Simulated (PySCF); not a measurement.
CH$_{4}$NS$_{2}$, charge +1, SMILES `[NH4+].S=C=S`.

PySCF calculation, PBE/def2-TZVP, gas phase; geometry: GFN2-xTB. GFN2-xTB bond lengths at metals and heavier atoms can be off by up to 0.1 Å and shapes distorted, which carries into these values.

Cartesian coordinates (Å):

```
N1       3.1954    0.6781    0.0000
H2       3.6032    0.5600    0.9345
H3       3.7647    0.1693   -0.6863
H4       3.1724    1.6745   -0.2434
H5       2.2153    0.2789   -0.0044
S6      -2.3150    0.4881    0.0000
C7      -0.9266   -0.1732    0.0001
S8       0.4673   -0.8875   -0.0001
```

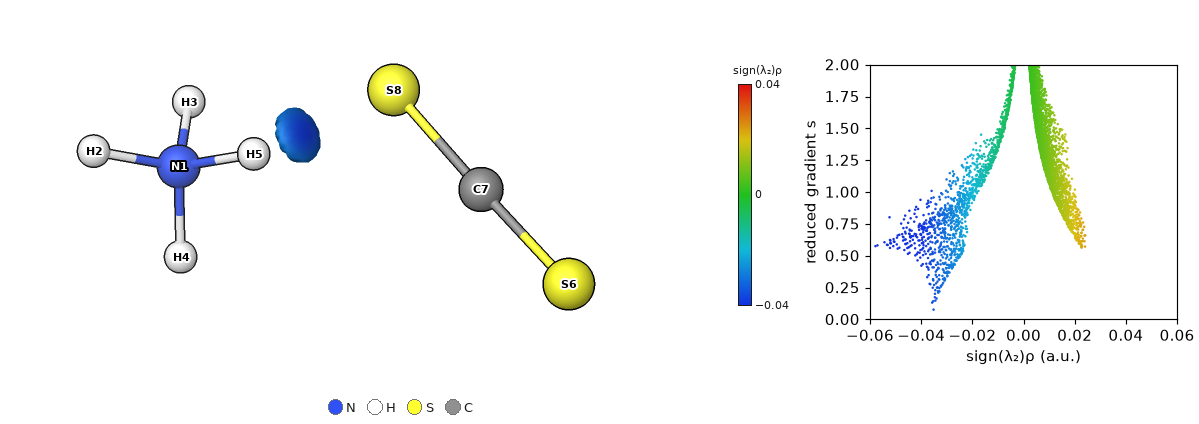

Non-covalent interaction surfaces between the fragments (reduced density gradient s = 0.4, coloured by sign(λ₂)ρ in a.u.; trimmed to the region between the fragments where ρ is under 0.06 a.u.). Fragment A: NH4(+1) (atoms 1–5); fragment B: CS2. The plot gives s against sign(λ₂)ρ for grid points between the fragments.

**Which interactions hold the two fragments together?**

Bond critical points between the fragments: H5···S8, hydrogen bond, 2.10 Å, ρ = 0.035 a.u. It appears blue (attractive, sign(λ₂)ρ well below zero). The pose is a local one from a semi-empirical search, not shown to be the most stable. With a charged fragment, long-range electrostatics, which these surfaces don't show, weighs heavily in the interaction energy.

**How strongly are they bound?**

The counterpoise-corrected interaction energy of the frozen fragments is −8.9 kcal/mol without dispersion correction and −10.0 kcal/mol with D3(BJ). The pair geometry is semi-empirical, not a minimum at this level.

The PySCF run behind this (8 atoms in its input) needed 41 s (wall time) on one thread of Arm Neoverse V2. The host was shared with other jobs, which can slow a run.
